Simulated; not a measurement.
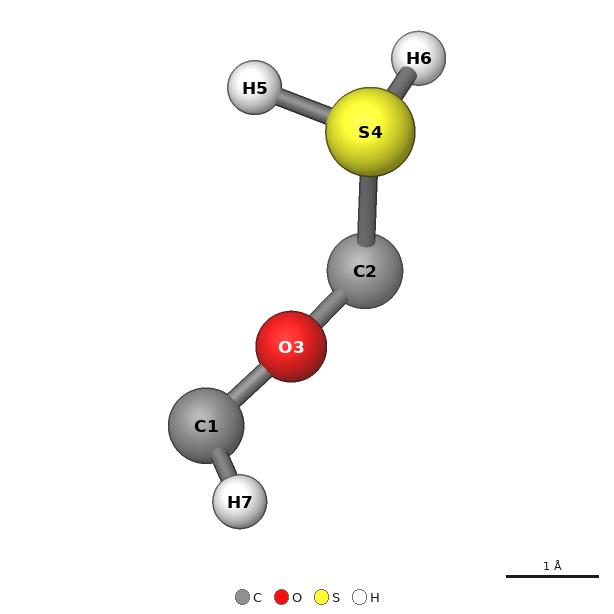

The species has charge +1 and is a spin singlet. The geometry was computed by an optimisation with PBE0-D4/def2-TZVP. No frequency run is at hand to confirm it as a minimum.

Estimate the angles O3–C1–H7, O3–C2–S4, C1–O3–C2, C2–S4–H5, C2–S4–H6, H5–S4–H6.

```
   angle  degrees
O3–C1–H7    107.8
O3–C2–S4    106.2
C1–O3–C2    159.6
C2–S4–H5    100.9
C2–S4–H6     92.4
H5–S4–H6     94.5
```

The PBE0-D4/def2-TZVP run behind this (7 atoms in its input) took 56 s on 2 threads of virtual AMD Turin. The host was shared, and the program was a development build.
